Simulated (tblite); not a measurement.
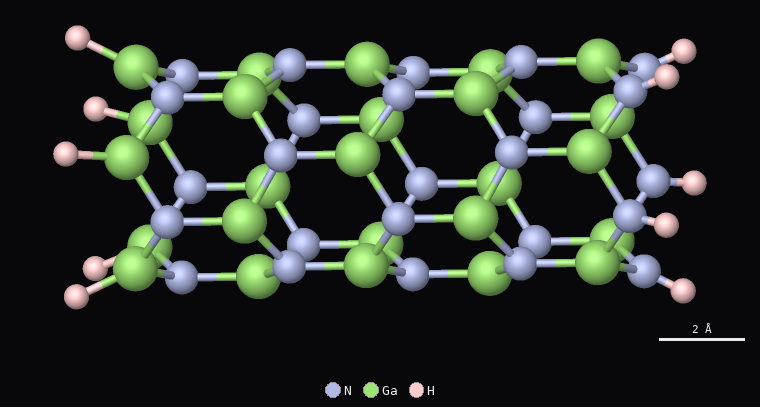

**Figure 1.** The structure as given in the input (ball-and-stick view, seen on its broad side). Sticks mark near contacts. Bond lengths as drawn: Ga–H 1.54 to 1.56 Å, Ga–N 1.81 to 1.85 Å and H–N 1.03 to 1.04 Å.

Geometry relaxation of Ga₂₅N₂₅H₁₀ (part 1 of 4)

The run: geometry relaxation of Ga₂₅N₂₅H₁₀ ((5,0) GaN nanotube piece). Method and program: GFN2-xTB geometry optimisation, gas phase (tblite 0.8.0).

Input:
```
{"job": {"kind": "relax", "xc": "GFN2-xTB", "basis": "xTB"}, "charge": 0, "multiplicity": 1}
N      2.063300     1.493800    -3.269700
Ga     2.055200     1.498200    -5.121000
N      0.791500     2.417600    -6.036100
N     -0.787000     2.424300    -3.274300
Ga    -0.787300     2.418700    -5.110700
N     -2.061700     1.495100    -6.039700
N     -2.544300     0.001700    -3.271400
Ga    -2.541000     0.002700    -5.112600
N     -2.055700    -1.497700    -6.037500
N     -0.789100    -2.420700    -3.266500
Ga    -0.788400    -2.421100    -5.116200
N      0.783800    -2.421900    -6.037100
N      2.055000    -1.494900    -3.263100
Ga     2.060600    -1.496200    -5.116800
N      2.542200     0.005100    -6.036900
Ga     2.542500     0.000600    -2.338800
N      2.058800     1.497500     2.270800
Ga     2.057300     1.492200     0.422900
N      0.785700     2.421700    -0.496600
Ga     0.789100     2.420800    -2.342400
N     -0.788600     2.423700     2.271400
Ga    -0.787200     2.421400     0.423700
N     -2.055000     1.500200    -0.492500
Ga    -2.062600     1.491300    -2.346600
N     -2.543900     0.002600     2.270800
Ga    -2.550500    -0.000900     0.426400
N     -2.057700    -1.493300    -0.499800
Ga    -2.059000    -1.495000    -2.343900
N     -0.785700    -2.419500     2.267900
Ga    -0.785200    -2.419500     0.427300
N      0.789900    -2.419300    -0.500200
Ga     0.784400    -2.418600    -2.344900
N      2.057400    -1.495500     2.268000
Ga     2.060500    -1.496900     0.427600
N      2.545600     0.001800    -0.502400
Ga     2.544900     0.002200     3.190000
Ga     2.057600     1.495700     5.957800
N      0.787200     2.422400     5.036300
Ga     0.787400     2.416000     3.192800
Ga    -0.791100     2.423300     5.963100
N     -2.058500     1.493300     5.042700
Ga    -2.052500     1.490000     3.196600
Ga    -2.539500     0.001000     5.958300
N     -2.055800    -1.496100     5.037100
Ga    -2.062100    -1.493900     3.195300
Ga    -0.788200    -2.418300     5.958500
N      0.788700    -2.419800     5.038300
Ga     0.786000    -2.417300     3.195200
Ga     2.060000    -1.495200     5.962100
N      2.546300     0.000700     5.040900
H      0.935100     2.873300    -6.954300
H     -2.443800     1.781600    -6.957700
H     -2.450800    -1.780700    -6.957300
H      0.932600    -2.882200    -6.960400
H      3.029600    -0.000900    -6.955900
H      2.642100     1.923000     7.334000
H     -1.002800     3.100900     7.331500
H     -3.263800     0.007600     7.332700
H     -1.009300    -3.107300     7.337400
H      2.641700    -1.918000     7.332400
```

The first line tells a small driver script what to run in tblite; the rest is the geometry in Å.

Machine: 8 CPU threads, shared host.

Launched with:
```bash
OMP_NUM_THREADS=8 python <driver script> task.json out
```

Output:
```
step      E/eV     max force
  0   -2952.29596    1.637
  1   -2952.74882    0.907
  2   -2953.46912    1.727
  3   -2954.32575    1.602
  4   -2954.69981    0.784
  5   -2954.84588    0.476
  6   -2954.95022    0.535
  7   -2955.02838    0.555
  8   -2955.17425    0.642
  9   -2955.29743    0.629
 10   -2955.38215    0.363
 11   -2955.40632    0.216
 12   -2955.42110    0.225
 13   -2955.44503    0.226
 14   -2955.47212    0.275
 15   -2955.50588    0.269
 16   -2955.54370    0.311
 17   -2955.58052    0.293
 18   -2955.60863    0.263
 19   -2955.62872    0.260
 20   -2955.64376    0.182
 21   -2955.65629    0.205
 22   -2955.66754    0.151
 23   -2955.67739    0.173
 24   -2955.68599    0.133
 25   -2955.69146    0.082
 26   -2955.69420    0.057
 27   -2955.69543    0.049
 28   -2955.69638    0.046
 29   -2955.69739    0.050
 30   -2955.69837    0.053
 31   -2955.69917    0.055
 32   -2955.69992    0.048
 33   -2955.70087    0.056
 34   -2955.70227    0.076
 35   -2955.70429    0.072
 36   -2955.70700    0.102
 37   -2955.71043    0.110
 38   -2955.71498    0.113
 39   -2955.72159    0.181
 40   -2955.73127    0.213
 41   -2955.74255    0.165
 42   -2955.75228    0.120
 43   -2955.75927    0.126
 44   -2955.76540    0.144
 45   -2955.77343    0.166
 46   -2955.78543    0.177
 47   -2955.79974    0.190
 48   -2955.80714    0.243
 49   -2955.82275    0.160
 50   -2955.82932    0.119
 51   -2955.83709    0.092
 52   -2955.84029    0.108
 53   -2955.84571    0.086
 54   -2955.84981    0.102
 55   -2955.85481    0.106
 56   -2955.85972    0.098
 57   -2955.86382    0.098
 58   -2955.86725    0.077
 59   -2955.86978    0.073
 60   -2955.87208    0.061
 61   -2955.87384    0.065
 62   -2955.87583    0.067
 63   -2955.87786    0.066
 64   -2955.87997    0.073
 65   -2955.88166    0.076
 66   -2955.88326    0.076
 67   -2955.88449    0.042
 68   -2955.88539    0.045
 69   -2955.88598    0.034
 70   -2955.88658    0.038
 71   -2955.88728    0.048
 72   -2955.88804    0.045
 73   -2955.88868    0.039
 74   -2955.88917    0.037
 75   -2955.88960    0.038
 76   -2955.89007    0.035
 77   -2955.89059    0.041
 78   -2955.89111    0.037
 79   -2955.89157    0.031
 80   -2955.89190    0.031
 81   -2955.89213    0.021
 82   -2955.89229    0.018
```

Cost: the GFN2-xTB geometry optimisation behind this (60 atoms in its input) took 92 s (wall time) on 8 threads of Intel Xeon Platinum 8488C, with a peak memory of 0.16 GiB. The machine was shared with other jobs, which can slow a run.
